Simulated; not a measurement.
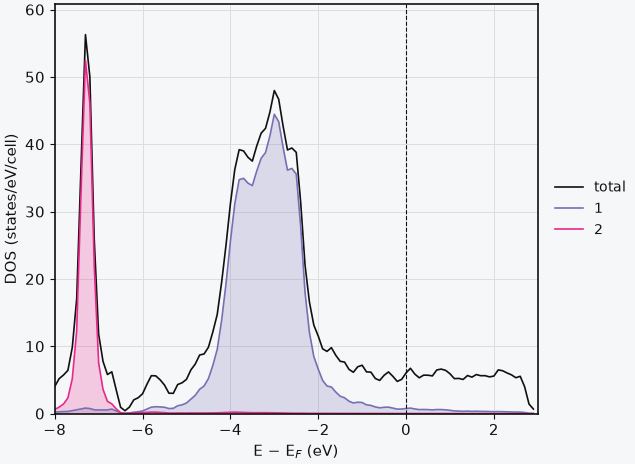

Density of states. Energies are counted from the Fermi level. The partial curves are projected on Löwdin-orthogonalised atomic shells.

Structure: ZnCu4Sn3, space group P1, 16 atoms in the cell; a = 6.69 Å, b = 6.62 Å, c = 6.62 Å, α = 87.03°, β = 93.49°, γ = 94.62°.

Level of theory: DFT PBE, scalar-relativistic, plane waves, PAW, no spin polarisation, 5×5×5 k mesh, 420 eV cutoff.

> The numbered curves are projections. Which is which? The candidates: Cu 3d, Zn 3d.

1 is Cu 3d; 2 is Zn 3d.

> Metal or insulator, and how many states lie at the Fermi level?

It is a metal. The density of states at the Fermi level is about 5.7 per eV and cell (mean within 0.25 eV), or 0.36 per atom.

The structure was built from a prototype or by substitution, so it need not be a known phase.

The PBE single point behind this (16 atoms in its input) took 2.9 min on 4 threads of Intel Xeon Platinum 8259CL (Skylake/Cascade Lake), with a peak memory of 2.4 GiB. The host was shared with other jobs. The program was a development build.
